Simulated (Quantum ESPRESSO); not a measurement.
# Band gap under strain: tetragonal ZnSe monolayer

Runs of a tetragonal ZnSe monolayer, by PBE in Quantum ESPRESSO; each point is a run of its own.

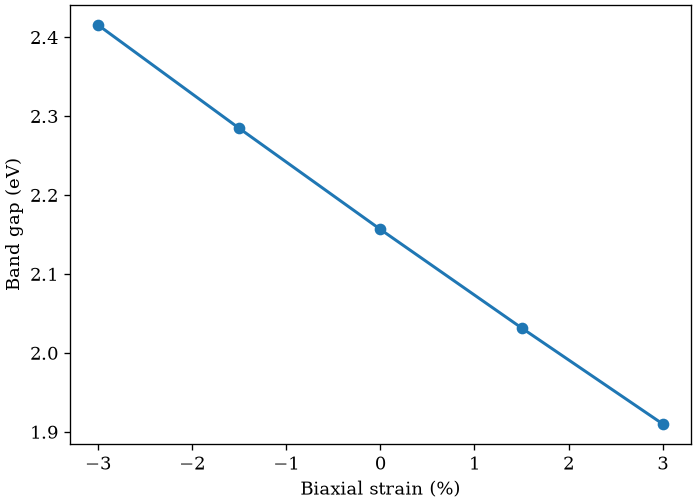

The gap is 2.16 eV in the starting cell, from which the strain counts, 2.42 eV at −3 % and 1.91 eV at +3 %. The gaps are taken between the mesh's k-points, so a finer mesh can make them a little smaller.

| Biaxial strain (%) | Band gap (eV) |
| --- | --- |
| −3 | 2.42 |
| −1.5 | 2.28 |
| 0 | 2.16 |
| 1.5 | 2.03 |
| 3 | 1.91 |

Unless a measurement is named, the values are calculated.

Cost of the run (Quantum ESPRESSO, whole script of 5 runs, PBE, ZnSe, k-mesh 10×10×1, cutoff 40 Ry): 6.2 min of wall time on 4 MPI ranks of Arm Neoverse V2, shared host.

[This study's Quantum ESPRESSO runs used version 7.5.]
